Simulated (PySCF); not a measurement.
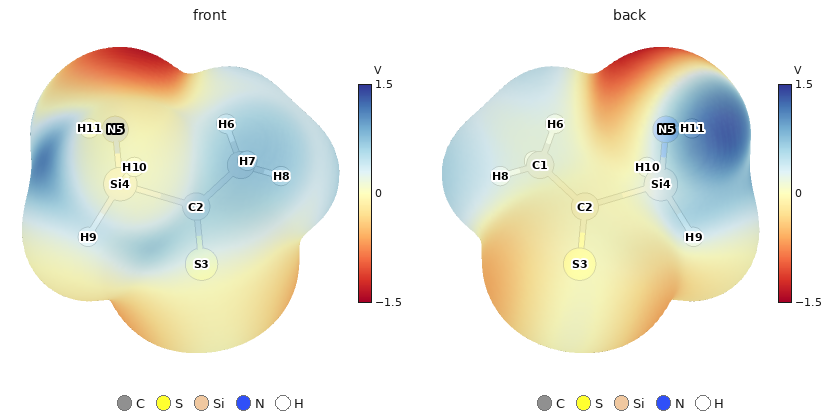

The picture shows: C$_{2}$H$_{6}$NSSi (SMILES CC(=S)[SiH2][NH]) (doublet). The electrostatic potential painted on the density surface at 0.001 e/bohr³, seen from the front and from behind; red is negative and blue positive.

Geometry: GFN2-xTB.

Method: UKS B3LYP, pcH-1 on C H N S Si, non-relativistic, mean-field spin-orbit, GIAO (PySCF 2.14.0, density-fitted response routines).

| atom | x (Å) | y (Å) | z (Å) |
| --- | --- | --- | --- |
| C | 1.4994 | 0.3932 | 0.0447 |
| C | 0.5012 | -0.5589 | -0.4481 |
| S | 0.6529 | -1.5695 | -1.6773 |
| Si | -1.2607 | -0.4384 | 0.4414 |
| N | -1.5679 | 1.0879 | -0.1018 |
| H | 1.0486 | 1.3860 | 0.0423 |
| H | 1.7335 | 0.1617 | 1.0846 |
| H | 2.4138 | 0.3875 | -0.5479 |
| H | -1.9270 | -1.6959 | 0.1074 |
| H | -0.8400 | -0.4511 | 1.8434 |
| H | -2.2483 | 1.3003 | -0.8148 |

**Where is the surface potential most negative and most positive?**

The most negative region (about −1.3 V) lies over N5, the most positive (about +1.3 V) over H11. N5 is a likely acceptor of a hydrogen bond.

Run time: the PySCF run behind this (11 atoms in its input) took 32 s of wall time on one thread of Arm Neoverse V2, with a peak memory of 0.69 GiB. The host was shared with other jobs, which can slow a run.
